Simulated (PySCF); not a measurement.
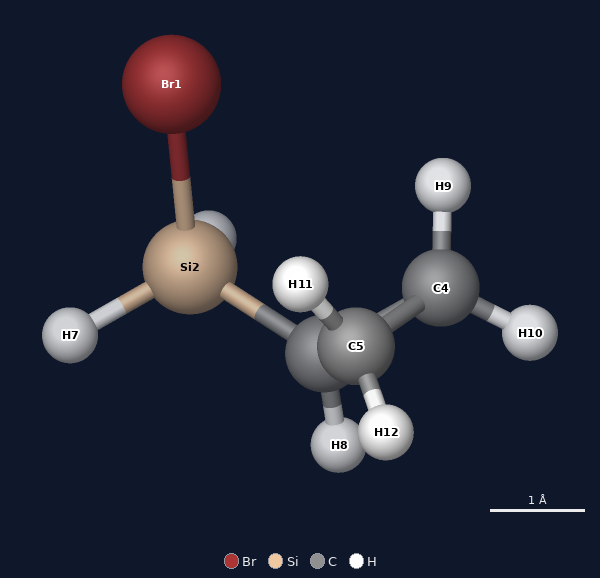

The structure (ball-and-stick view, seen at a tilt; atoms are numbered from 1 in the order of the input). Bond lengths as drawn: Br–Si 2.24 Å, C–C 1.49 to 1.51 Å, C–H 1.09 to 1.10 Å, C–Si 1.86 Å and H–Si 1.49 Å.

# Two runs on C3H7BrSi

System: C3H7BrSi.
Method of run 1: TDDFT PBE/def2-SVPD, vertical, gas phase, core orbitals frozen in the response (PySCF 2.14.0).

The geometry comes from this level: PBE0-D3(BJ)/def2-SVP. Text and figures count atoms from 1; the logs count them from 0 in places.

### The input, run 1
```
{"job": {"kind": "uv", "xc": "PBE", "basis": "def2-SVPD", "ip": true}, "charge": 0, "multiplicity": 1}
Br     1.660060     1.827693     2.180932
Si     1.500273     0.895938     0.150707
C     -0.293364     0.585948    -0.219198
C     -1.267659     0.164591     0.853963
C     -1.379537     1.523226     0.249438
H      2.294231    -0.365913     0.182535
H      2.117208     1.843883    -0.821304
H     -0.453230     0.133488    -1.206241
H     -0.901970     0.094019     1.883119
H     -2.012820    -0.589499     0.587372
H     -1.089205     2.379555     0.866136
H     -2.203034     1.723199    -0.440860
```

The first line tells a small driver script what to run in PySCF; the rest is the geometry in Å.

Launched with:
```bash
OMP_NUM_THREADS=1 python <driver script> task.json out
```

Hardware: 1 CPU thread, shared host.

### Output (run 1)
```
coarse grid: 46592 points
cycle   1  E = -2980.9613806208  dE = -7.450e-01  |g| = 4.547e-01  |ddm| = 4.900e+00
cycle   2  E = -2980.8643362246  dE =  9.704e-02  |g| = 7.396e-01  |ddm| = 1.572e+00
cycle   3  E = -2981.0150676762  dE = -1.507e-01  |g| = 8.121e-02  |ddm| = 1.078e+00
cycle   4  E = -2981.0166670202  dE = -1.599e-03  |g| = 1.691e-02  |ddm| = 2.110e-01
cycle   5  E = -2981.0167243422  dE = -5.732e-05  |g| = 1.155e-02  |ddm| = 5.315e-02
cycle   6  E = -2981.0167604187  dE = -3.608e-05  |g| = 2.144e-03  |ddm| = 2.076e-02
cycle   7  E = -2981.0167617460  dE = -1.327e-06  |g| = 4.558e-04  |ddm| = 4.475e-03
final grid: 96232 points
cycle   8  E = -2981.0167348107  dE = -3.431e-08  |g| = 7.432e-04  |ddm| = 1.122e-02
cycle   9  E = -2981.0167345171  dE =  2.936e-07  |g| = 1.298e-03  |ddm| = 3.212e-03
cycle  10  E = -2981.0167349525  dE = -4.354e-07  |g| = 9.413e-05  |ddm| = 1.997e-03
cycle  11  E = -2981.0167349549  dE = -2.373e-09  |g| = 1.490e-05  |ddm| = 1.919e-04
cycle  12  E = -2981.0167349549  dE = -7.731e-11  |g| = 3.555e-06  |ddm| = 3.620e-05
converged SCF energy = -2981.0167349549

Static polarisability (au): isotropic 84.167, principal 73.707 85.679 93.113

Singlet excitations
state   eV       nm        f      main configurations
  1   6.0241    205.8   0.01106   H->L 0.99
  2   6.0980    203.3   0.00847   H-1->L 0.98
  3   6.4815    191.3   0.00599   H-2->L 0.97
  4   6.5381    189.6   0.02100   H-3->L 0.95
  5   6.8855    180.1   0.00018   H->L+1 0.99
  6   6.9871    177.4   0.01807   H-1->L+1 0.97
  7   7.2920    170.0   0.00125   H->L+2 0.99
  8   7.4127    167.3   0.00320   H-3->L+1 0.39, H-4->L 0.34, H-2->L+1 0.21
  9   7.4154    167.2   0.00956   H-2->L+1 0.68, H-3->L+1 0.17
 10   7.4373    166.7   0.00425   H-1->L+2 0.43, H-3->L+1 0.25, H-4->L 0.20

Triplet excitations (Tamm-Dancoff, eV): 5.7127 5.8171 6.3222 6.3606
Vertical ionisation energy (delta-SCF) = 9.7955 eV
```

For run 2 the input was changed thus:
```diff
-"xc": "PBE"
+"xc": "BHandHLYP"
```

How does run 2 compare with run 1?

The total energies belong to different methods, so their difference says nothing on which is more stable or more accurate. The HOMO goes from −6.95 to −9.33 eV. The LUMO goes from −1.05 to 0.56 eV. The dipole moment goes from 1.99 to 2.11 D. The lowest excitation goes from 6.02 to 7.02 eV. The strongest computed line goes from 6.54 to 8.26 eV (the strongest in each run, whichever transition that is). The functional changes from PBE to BHandHLYP. Exact exchange removes part of the self-interaction error of semilocal functionals, which pushes filled and empty levels apart. The SCF takes 10 iterations against 12.

### Output (run 2)
```
coarse grid: 46592 points
cycle   1  E = -2981.6054320119  dE = -5.221e-01  |g| = 2.813e-01  |ddm| = 4.484e+00
cycle   2  E = -2981.6217596960  dE = -1.633e-02  |g| = 1.852e-01  |ddm| = 9.491e-01
cycle   3  E = -2981.6318441056  dE = -1.008e-02  |g| = 4.598e-02  |ddm| = 3.799e-01
cycle   4  E = -2981.6323431640  dE = -4.991e-04  |g| = 9.321e-03  |ddm| = 7.895e-02
cycle   5  E = -2981.6323615854  dE = -1.842e-05  |g| = 2.494e-03  |ddm| = 1.976e-02
cycle   6  E = -2981.6323632548  dE = -1.669e-06  |g| = 5.106e-04  |ddm| = 4.796e-03
final grid: 96232 points
cycle   7  E = -2981.6323428914  dE = -6.070e-08  |g| = 4.204e-04  |ddm| = 5.279e-03
cycle   8  E = -2981.6323429001  dE = -8.726e-09  |g| = 3.664e-04  |ddm| = 1.359e-03
cycle   9  E = -2981.6323429300  dE = -2.989e-08  |g| = 1.726e-05  |ddm| = 5.662e-04
cycle  10  E = -2981.6323429301  dE = -1.082e-10  |g| = 7.591e-06  |ddm| = 4.399e-05
converged SCF energy = -2981.6323429301

Static polarisability (au): isotropic 78.953, principal 70.004 80.622 86.232

Singlet excitations
state   eV       nm        f      main configurations
  1   7.0236    176.5   0.01857   H->L 0.91
  2   7.1386    173.7   0.02079   H-1->L 0.89
  3   8.0209    154.6   0.00703   H-2->L 0.83
  4   8.1111    152.9   0.01317   H-3->L 0.78
  5   8.1459    152.2   0.00020   H->L+1 0.77, H->L+4 0.09
  6   8.2598    150.1   0.03532   H-1->L+1 0.83
  7   8.4442    146.8   0.00239   H->L+3 0.67
  8   8.5448    145.1   0.00757   H-2->L+1 0.56, H->L+4 0.16, H-2->L+4 0.09
  9   8.5608    144.8   0.00742   H-3->L+1 0.49, H-1->L+3 0.18, H-1->L+4 0.15
 10   8.6946    142.6   0.02276   H-1->L+3 0.47, H-1->L+4 0.23

Triplet excitations (Tamm-Dancoff, eV): 6.6027 6.7315 7.7676 7.7724
Vertical ionisation energy (delta-SCF) = 10.4641 eV
```

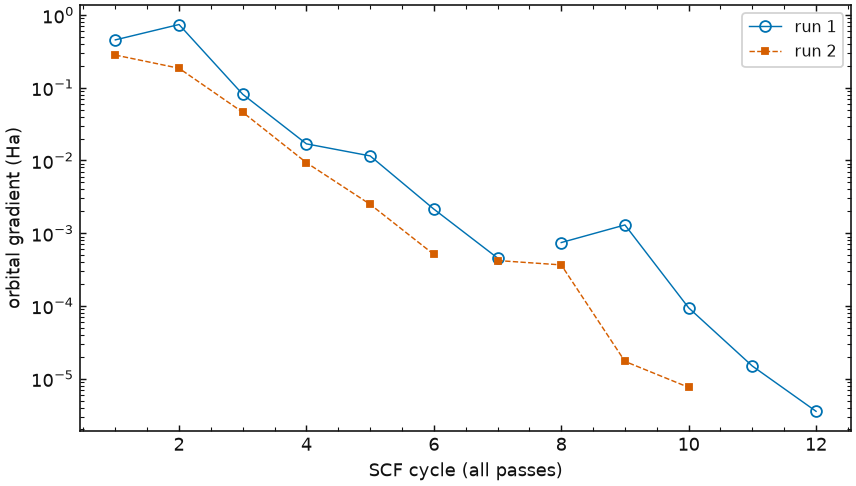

Convergence of the two runs: orbital gradient against the SCF cycle. A break in a curve parts two SCF passes (coarse and final grid). Run 1 takes 12 cycles in all, and run 2 takes 10.

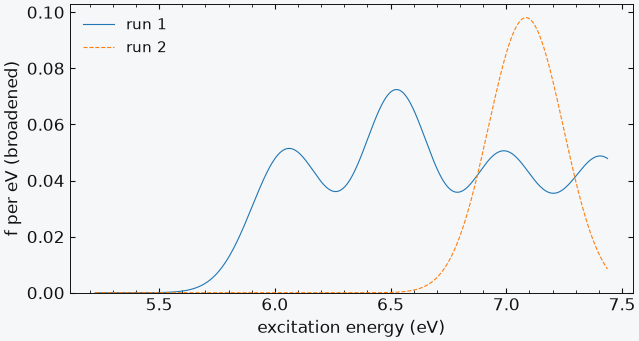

Absorption of the two runs from their computed states, each broadened by a Gaussian of 0.35 eV full width; the range ends where the shorter list of states ends.

### The two runs side by side

| quantity | run 1 | run 2 |
| --- | --- | --- |
| outcome | converged | converged |
| total energy (hartree) | −2981.016735 | −2981.632343 |
| HOMO (eV) | −6.95 | −9.33 |
| LUMO (eV) | −1.05 | 0.56 |
| dipole moment (D) | 1.99 | 2.11 |
| lowest excitation (eV) | 6.02 | 7.02 |
| SCF iterations | 12 | 10 |
| strongest computed line (eV) | 6.54 | 8.26 |
| basis functions | 181 | 181 |
| wall time (shared host) | 4.2 min | 4.8 min |

For both runs: Spin–orbit coupling is left out, which matters for the heavy atoms.

Hardware for the timed runs behind this: one thread of Arm Neoverse N1. The machines were shared with other jobs.
